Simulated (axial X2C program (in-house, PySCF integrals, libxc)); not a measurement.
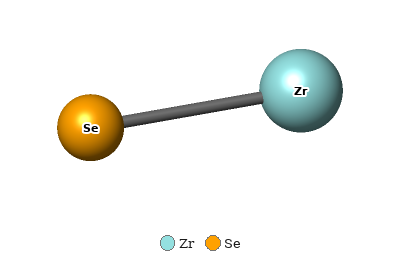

Fig. 1: The molecule at the reference distance of 2.318 Å.

ZrSe: relativistic diatomic calculation

ZrSe, single determinant with Ω = 0 (not the lowest found). The distance is the PBE0 minimum at charge 0. Computed at this level: expectation values, HF and Kohn-Sham, two-component X2C with atomic mean-field Coulomb and Gaunt terms, Zr dyall-cv3z, Se dyall-cv3z (cores contracted) (axial X2C program (in-house, PySCF integrals, libxc)).

## The input
```
{"zs": [40, 34], "q": 0, "bas": ["dyall-cv3z", "dyall-cv3z"], "r0": 2.34, "levels": ["PBE0", "HF", "BP86", "r2SCAN", "PBE"], "nst": 3}
```

The line is the task of a batch: nuclear charges, charge, bases, the levels to run, a first guess of the distance and further settings. This report covers the levels named above. The log is that of the reference distance.

Hardware: 1 thread of Arm Neoverse N1, 54 GiB of memory available, shared host.

The run was one of a batch that the task file lists, launched with:
```bash
python <driver script> task.json out
```

## The program's output
```
two-component X2C + atomic mean field  PBE0
basis functions 263  fitting functions 1324  grid points 5800
iter        total energy     max residual
   1      -6023.786419741     5.49e+00
   2      -6025.535516532     1.24e-02
   3      -6025.530887943     1.68e-02
   4      -6025.541062498     8.87e-03
   5      -6025.542640877     3.79e-03
   6      -6025.543003541     1.68e-04
   7      -6025.543005208     1.36e-04
   8      -6025.543005921     3.75e-05
   9      -6025.543006023     8.72e-06
  10      -6025.543006030     3.06e-06
  11      -6025.543006031     1.24e-06
converged
one-electron -8960.96885374  Coulomb 2830.47228140  exact exchange -49.92096662  xc functional -153.10753444  nuclear repulsion 310.47498139  atomic mean-field constant -2.49291401
```

## Expectation values by level of theory

```csv
quantity,PBE0,HF,BP86,r2SCAN,PBE
effective field for an electron dipole moment (GV/cm),–,–,–,–,–
field gradient at the first nucleus (a.u.),−2.84,−3.02,−2.84,−2.99,−2.81
field gradient at the second nucleus (a.u.),−1.32,−0.920,−1.44,−1.27,−1.43
"A∥/gI, first nucleus (MHz)",–,–,–,–,–
"A∥/gI, second nucleus (MHz)",–,–,–,–,–
```

Each column comes from one determinant, in a basis with contracted cores. A dash marks a value that vanishes by symmetry, wasn't computed or didn't converge. The spread over the levels shows only part of the uncertainty.

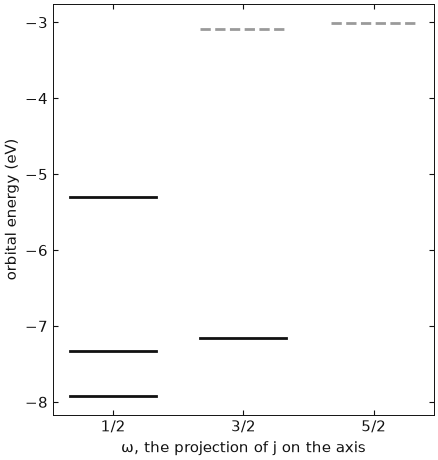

Fig. 2: Orbital energies (PBE0) near the frontier at 2.32 Å, filled (solid) and empty (dashed); the Kramers partners at −ω are degenerate and not drawn. The highest filled spinor (1/2; 62 % Zr s, 29 % Zr d) lies at −5.30 eV, the lowest empty one (3/2; 99 % Zr d) at −3.09 eV.

## Summary

| quantity | value |
| --- | --- |
| outcome | converged |
| wall time | 7.2 s |
| peak memory | 0.56 GiB |
